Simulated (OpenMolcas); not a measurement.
Ti³⁺ complex: multiconfigurational calculation

System: Ti³⁺ with 6 ligands (Cl; octahedron, 2.43 Å), embedded in Cs2NaYCl6 by model potentials and point charges, whose field is part of the energies.
Method: state-averaged CASSCF, active space 1 electron in the shell 3d, basis ANO-RCC-VTZP on the metal and ANO-RCC-VDZP on the ligands, DKH2 scalar Hamiltonian, spin-orbit coupling by RASSI with atomic mean-field integrals (OpenMolcas).

**The input**
```
&GATEWAY
Basis set
Ti.ANO-RCC-VTZP.
Ti1 0.0 0.0 0.0 Angstrom
End of basis
Basis set
Cl.ANO-RCC-VDZP.
L1 2.430000 0.000000 0.000000 Angstrom
L2 0.000000 2.430000 0.000000 Angstrom
L3 0.000000 0.000000 2.430000 Angstrom
End of basis
Basis set
Na.EMB-AIMP.Al-Abdalla.7s4p.1s1p.ECP.Cs2NaYCl6.
PseudoCharge
* 3 symmetry-unique lattice sites within 7.6 angstrom
End of basis
Basis set
Cs.EMB-AIMP.Al-Abdalla.0s.0s.ECP.Cs2NaYCl6.
PseudoCharge
* 4 symmetry-unique lattice sites within 7.6 angstrom
End of basis
Basis set
Cl.EMB-AIMP.Al-Abdalla.0s.0s.ECP.Cs2NaYCl6.
PseudoCharge
* 12 symmetry-unique lattice sites within 7.6 angstrom
End of basis
Basis set
Y.EMB-AIMP.Al-Abdalla.0s.0s.ECP.Cs2NaYCl6.
PseudoCharge
* 6 symmetry-unique lattice sites within 7.6 angstrom
End of basis
Symmetry
XYZ
AngMom=0.0 0.0 0.0
AMFI
RICD
XField
1564 Angstrom 0
* Evjen-weighted lattice charges
&SEWARD
&RASSCF
FileOrb=start.orb
Symmetry=1
Spin=2
nActEl=1 0 0
Inactive=30 33
Ras2=5 0
CIRoot=5 5 1
SDav=5
CIMx=300
Iter=150 100
PrWF=0.3
OrbListing=Nothing
MaxOrb=0
LevShft=1.0
>>> COPY $Project.JobIph JOB001
&RASSI
NrOfJobIphs=1 5
1 2 3 4 5
IphNames
JOB001
EJob
SpinOrbit
DIPRint=1.0
SOCoupling=1000.0
Subsets=2
Property=9
'ANGMOM' 1 'ANGMOM' 2 'ANGMOM' 3 'MLTPL  1' 1 'MLTPL  1' 2 'MLTPL  1' 3
'AMFI' 1 'AMFI' 2 'AMFI' 3
SOProperty=3
'ANGMOM' 1 'ANGMOM' 2 'ANGMOM' 3
```

The file start.orb holds starting orbitals from an earlier step. A driver script formed the levels outside the program, from RASSI's spin-orbit matrix and the active-space energies, averaged over the components of each term or state.

Run as:
```bash
OMP_NUM_THREADS=1 MOLCAS_MEM=2457 MOLCAS_PROJECT=a pymolcas a.inp > a.log  # once for each step of the input, in one work folder
```

**The program's output (extracts)**
```
--- SEWARD ---
Basis set label: TI.ANO-RCC...6S5P3D2F1G.

      Electronic valence basis set:
      ------------------
      Associated Effective Charge  22.000000 au
      Associated Actual Charge     22.000000 au
      Nuclear Model: Point charge

      Shell  nPrim  nBasis  Cartesian Spherical Contaminant
         s      21       6        X
         p      15       5        X
         d      10       3                 X
         f       6       2                 X
         g       4       1                 X
                  Relativistic Douglas-Kroll-Hess integrals:
                    - DKH order of Hamiltonian: 2
                    - DKH order of Properties : 0
                  Atomic mean-field integrals
--- RASSCF ---
Wave function specifications:
      -----------------------------

      Number of closed shell electrons         126
      Number of electrons in active shells       1
      Max number of holes in RAS1 space          0
      Max nr of electrons in RAS3 space          0
      Number of inactive orbitals               63
      Number of active orbitals                  5
      Number of secondary orbitals             123
      Spin quantum number                      0.5
      State symmetry                             1
Orbital specifications:
      -----------------------

      Symmetry species                           1   2
                                                ag  au
      Frozen orbitals                            0   0
      Inactive orbitals                         30  33
      Active orbitals                            5   0
      RAS1 orbitals                              0   0
      RAS2 orbitals                              5   0
      RAS3 orbitals                              0   0
      Secondary orbitals                        61  62
      Deleted orbitals                           0   0
      Number of basis functions                 96  95
      Number of CSFs                             5
      Number of root(s) required                 5
      Iter CI   SX   CI       RASSCF       Energy    max ROT     max BLB   max BLB  Level Ln srch  Step   QN
          iter iter root      energy       change     param      element    value   shift minimum  type update
 Nr of preliminary CI iterations:   1
      Total energies have been shifted. Add                -3000.00 au
        1   1   13    0  -618.92693561    0.00E+00  -1.00E-01*  30  33 1  1.97E-01*  0.88   0.00    SX    NO
        2   1   13    0  -619.36888625   -4.42E-01* -6.36E-02   30  33 1  1.33E-01*  0.66   0.00    SX    NO
        3   1   12    0  -619.46989794   -1.01E-01* -2.92E-02   30  33 1  6.90E-02*  0.75   0.00    SX    NO
        4   1   12    0  -619.48845849   -1.86E-02*  1.67E-02   30  33 1  4.07E-02*  0.77   0.00    SX    NO
        5   1   11    0  -619.49428854   -5.83E-03*  2.13E-02   30  33 1  2.51E-02*  0.78   2.42    LS   YES
        6   1   11    0  -619.49735643   -3.07E-03*  7.57E-03    8  42 1  4.79E-03*  0.79   1.11    QN   YES
        7   1   10    0  -619.49773710   -3.81E-04*  4.68E-03    8  42 1  2.21E-03*  0.78   1.63    LS   YES
        8   1   10    0  -619.49780422   -6.71E-05* -6.23E-04    4  44 2 -2.84E-03*  0.78   1.02    QN   YES
        9   1    9    0  -619.49784799   -4.38E-05* -3.13E-04   30  33 1  7.02E-04*  0.78   1.50    LS   YES
       10   1    9    0  -619.49785349   -5.50E-06* -4.02E-04    5  45 2  1.29E-03*  0.78   1.01    QN   YES
       11   1    8    0  -619.49785850   -5.00E-06* -2.89E-04   30  33 1  3.82E-04*  0.78   1.72    LS   YES
       12   1    8    0  -619.49785958   -1.08E-06* -1.51E-04    1  44 2  4.54E-04*  0.78   1.01    QN   YES
       13   1    8    0  -619.49786036   -7.81E-07* -1.30E-04   10  31 1  1.72E-04*  0.78   1.86    LS   YES
       14   1    7    0  -619.49786056   -2.00E-07*  7.48E-05    1  44 2 -3.15E-04*  0.78   0.97    QN   YES
       15   1    7    0  -619.49786069   -1.32E-07*  3.94E-05    1  44 2 -6.10E-05   0.78   1.53    LS   YES
       16   1    6    0  -619.49786071   -1.77E-08*  2.27E-05    3  46 2  7.28E-05   0.78   0.99    QN   YES
       17   1    6    0  -619.49786072   -1.80E-08* -1.99E-05    2  45 2  3.02E-05   0.78   1.62    QN   YES
       18   1    5    0  -619.49786073   -4.83E-09  -4.20E-06   33  36 2  7.04E-06   0.78   1.11    QN   YES
      Convergence after 18 iterations
       19   1    5    0  -619.49786073   -2.06E-10  -4.20E-06   33  36 2  3.08E-06   0.78   1.11    QN   YES
      Natural orbitals and occupation numbers for root  1
      sym 1:   0.000000  -0.000000  -0.000000   1.000000  -0.000000
      Natural orbitals and occupation numbers for root  2
      sym 1:  -0.000000   1.000000   0.000000  -0.000000   0.000000
      Natural orbitals and occupation numbers for root  3
      sym 1:   1.000000   0.000000   0.000000   0.000000  -0.000000
::    RASSCF root number  1 Total energy:  -3619.51895747
::    RASSCF root number  2 Total energy:  -3619.51895747
::    RASSCF root number  3 Total energy:  -3619.51895747
::    RASSCF root number  4 Total energy:  -3619.46621562
::    RASSCF root number  5 Total energy:  -3619.46621562
--- RASSI ---
SPIN-FREE ENERGIES:
  (Shifted by EMIN (a.u.) =      -3619.5189574681)

 SF State       Relative EMIN(au)   Rel lowest level(eV)    D:o, cm**(-1)

     1             0.0000000000        0.0000000000              0.0000
     2             0.0000000000        0.0000000000              0.0000
     3             0.0000000000        0.0000000000              0.0000
     4             0.0527418485        1.4351788114          11575.4978
     5             0.0527418485        1.4351788114          11575.4978
     Dipole printing threshold changed to   1.00000000E+00
Eigenvalues of complex Hamiltonian:
   -----------------------------------
  (Shifted by EMIN (a.u.) =      -3619.5189574681)

 SO State       Relative EMIN(au)   Rel lowest level(eV)    D:o, cm**(-1)

     1            -0.0003342297        0.0000000000              0.0000
     2            -0.0003342297        0.0000000000              0.0000
     3            -0.0003342297        0.0000000000              0.0000
     4            -0.0003342297        0.0000000000              0.0000
     5             0.0006527290        0.0268565156            216.6124
     6             0.0006527290        0.0268565156            216.6124
     7             0.0527497137        1.4444876894          11650.5789
     8             0.0527497137        1.4444876894          11650.5789
     9             0.0527497137        1.4444876894          11650.5789
    10             0.0527497137        1.4444876894          11650.5789
Weights of the five most important spin-orbit-free states for each spin-orbit state.

 SO State  Total energy (au)           Spin-free states, spin, and weights
 -------------------------------------------------------------------------------------------------------
    1        -0.000334       3 0.5  0.6666    1 0.5  0.1667    2 0.5  0.1666    4 0.5  0.0001    5 0.5  0.0000
    2        -0.000334       3 0.5  0.6666    1 0.5  0.1667    2 0.5  0.1666    4 0.5  0.0001    5 0.5  0.0000
    3        -0.000334       2 0.5  0.4999    1 0.5  0.4999    5 0.5  0.0001    3 0.5  0.0000    4 0.5  0.0000
    4        -0.000334       2 0.5  0.4999    1 0.5  0.4999    5 0.5  0.0001    3 0.5  0.0000    4 0.5  0.0000
    5         0.000653       3 0.5  0.3333    1 0.5  0.3333    2 0.5  0.3333    4 0.5  0.0000    5 0.5  0.0000
    6         0.000653       3 0.5  0.3333    1 0.5  0.3333    2 0.5  0.3333    4 0.5  0.0000    5 0.5  0.0000
    7         0.052750       5 0.5  0.9999    2 0.5  0.0001    1 0.5  0.0001    3 0.5  0.0000    4 0.5  0.0000
    8         0.052750       5 0.5  0.9999    2 0.5  0.0001    1 0.5  0.0001    3 0.5  0.0000    4 0.5  0.0000
    9         0.052750       4 0.5  0.9999    3 0.5  0.0001    1 0.5  0.0000    2 0.5  0.0000    5 0.5  0.0000
   10         0.052750       4 0.5  0.9999    3 0.5  0.0001    1 0.5  0.0000    2 0.5  0.0000    5 0.5  0.0000
 -------------------------------------------------------------------------------------------------------
```

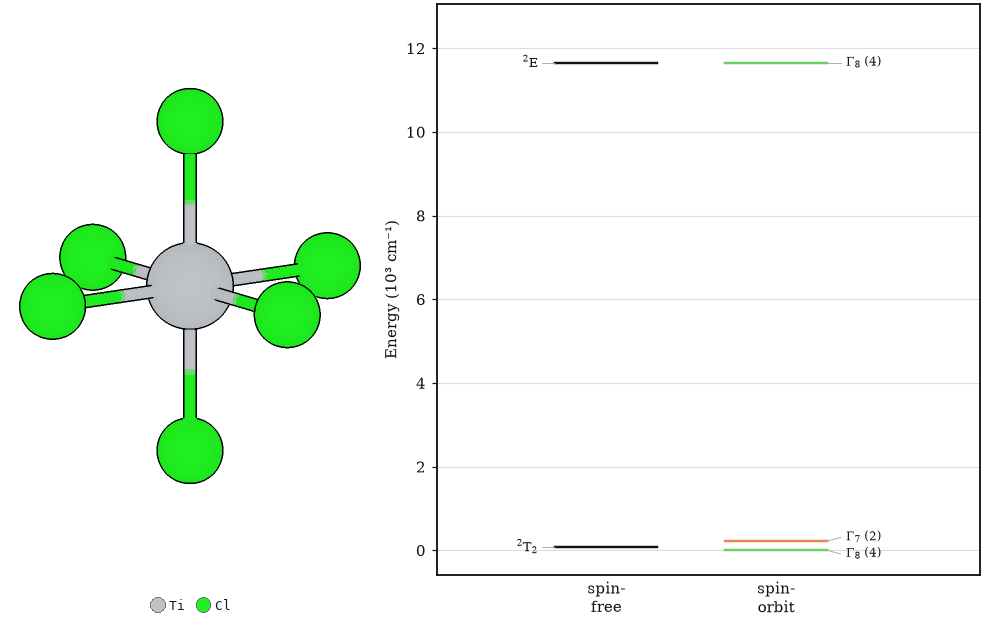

Figure 1. Ti³⁺ (3d) as a dopant in Cs₂NaYCl₆, a cluster with its 6 nearest Cl⁻ at 2.430 Å (octahedron) embedded in model potentials and point charges; the geometry was set, not optimised, and its levels. Labels give the representation in O, Td, D4 or D3 as the site allows (double group for half-integer spin) where it could be assigned and, in brackets, the degeneracy; spin-free states, where drawn, share the zero of the spin-orbit levels. The ground level is Γ₈, 4-fold degenerate, 100 % from states of spin multiplicity 2. The next level lies at 217 cm⁻¹ (Γ₇). The lowest spin-free state is ²T₂; of the same spin there follows at 11,600 cm⁻¹ (²E) above it. A ligand-field fit to the spin-free states gives |10Dq| = 11,600 cm⁻¹. The active orbitals hold 87 to 96 % metal character (Löwdin), and the Mulliken charge of the metal is +1.13.

**Summary**

```tsv
quantity	value
outcome	converged
energy of the lowest spin-free term	−3619.51896 hartree
energy of the lowest spin-orbit level	−3619.51929 hartree
largest spread among components of a term	0.0 cm⁻¹
hardware	1 thread of Arm Neoverse V1, 24 GiB of memory available, shared host
wall time	27 s
peak memory	0.2 GiB
```

**Remarks**

To bear in mind: the geometry is set by hand, with no relaxation.
